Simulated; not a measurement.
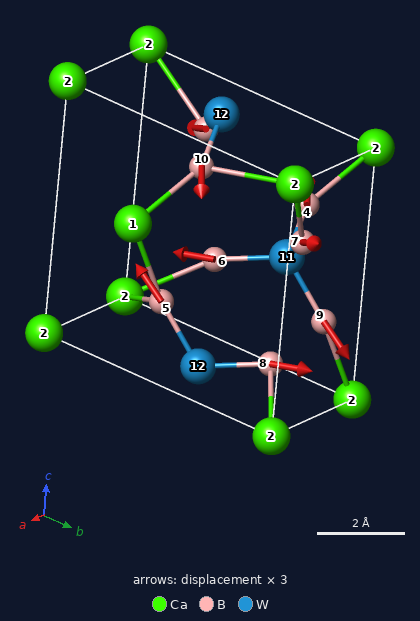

A relaxation of solid CaB4W (built on the zircon type) (coarse preliminary run). The starting structure is drawn; red arrows show the displacements (the part carried along by the change of the cell is left out), 3 times their true length.

Style: ball-and-stick. Shown: the cell of the calculation, from a free direction.

Case: zircon type (I4_1/amd, No. 141).

Theory: DFT PBE, scalar-relativistic, plane waves, PAW.

Input file:
```yaml
crystal:
  lattice:
    - [-3.5315034482, 3.5315034482, 3.1980242112]
    - [3.5315034482, -3.5315034482, 3.1980242112]
    - [3.5315034482, 3.5315034482, -3.1980242112]
  atoms:
    - { symbol: Ca, position: [0.75, 0.25, 0.5] }
    - { symbol: Ca, position: [0.0, 0.0, 0.0] }
    - { symbol: B, position: [0.1368, 0.3211, 0.8157] }
    - { symbol: B, position: [0.0711, 0.7554, 0.6843] }
    - { symbol: B, position: [0.5054, 0.3211, 0.1843] }
    - { symbol: B, position: [0.0711, 0.3868, 0.3157] }
    - { symbol: B, position: [0.6132, 0.9289, 0.6843] }
    - { symbol: B, position: [0.6789, 0.8632, 0.1843] }
    - { symbol: B, position: [0.2446, 0.9289, 0.3157] }
    - { symbol: B, position: [0.6789, 0.4946, 0.8157] }
    - { symbol: W, position: [0.25, 0.75, 0.5] }
    - { symbol: W, position: [0.5, 0.5, 0.0] }
basis:
  ecutwfc: 420
kpoints:
  mp_grid: { grid: [4, 4, 4] }
hamiltonian:
  xc: pbe
scf:
  occupations: { method: gaussian, width: 0.1 }
  lower_state_search: "off"
output:
  forces: true
  stress: true
  eigenvalues: true
relax:
  adjacent_minimum: "off"
  f_tol: 0.04
  max_steps: 70
  cell: { stress_tol: 0.4 }
```

Run as
```bash
dft run input.yaml --threads 1 --pin off --max-ram 2560MiB --backend cpu --events-out ev --progress --plain --runs-dir out
```

Question: Atoms of which element are displaced furthest, and by how much?

Answer: Boron: up to 0.36 Å, against 0.00 Å for tungsten.

Question: What did the optimiser do to the structure, and how much energy did it gain?

Answer: The largest moves relative to the cell, 0.36 Å, are those of 8 atoms (B3, B4, B5, B6 and others). B5 goes along [−1 −2 1]. W and Ca stay in place. The drawn cell changes as follows: a = b = c 5.930 → 6.747 Å (+13.8 %), α 106.9° → 99.9°, β 106.9° → 99.9°, γ 114.7° → 131.0°; the volume changes by +32.2 %. Some distances before and after: B3–B7 2.675 → 1.748 Å, B10–W12 1.733 → 2.224 Å, Ca1–W11 3.198 → 2.797 Å, Ca1–B10 2.276 → 2.544 Å. Bond angles that change, for instance: Ca1–B7–Ca2 110.8° → 138.3°, Ca1–B7–W11 98.9° → 75.6°, B4–W11–B6 97.4° → 108.0°. The space group stays I4_1/amd (No. 141). Over 9 accepted moves (12 points after the start) the energy falls by 1482 meV per atom. Largest force component: 6.3 eV/Å at the start, 0.026 eV/Å at the end. The pressure goes from 59.27 to 0.26 GPa. The line search rejected the trial step at point 8 of the run. At 2 points the geometry stayed and the basis and grid were re-selected for the new cell (energy shift of 22.6 meV per atom at most each time). The run took 90 s on 1 thread of Intel(R) Xeon(R) Platinum 8259CL CPU @ 2.50GHz (Skylake/Cascade Lake), with other jobs on the host, peak memory 0.59 GiB.
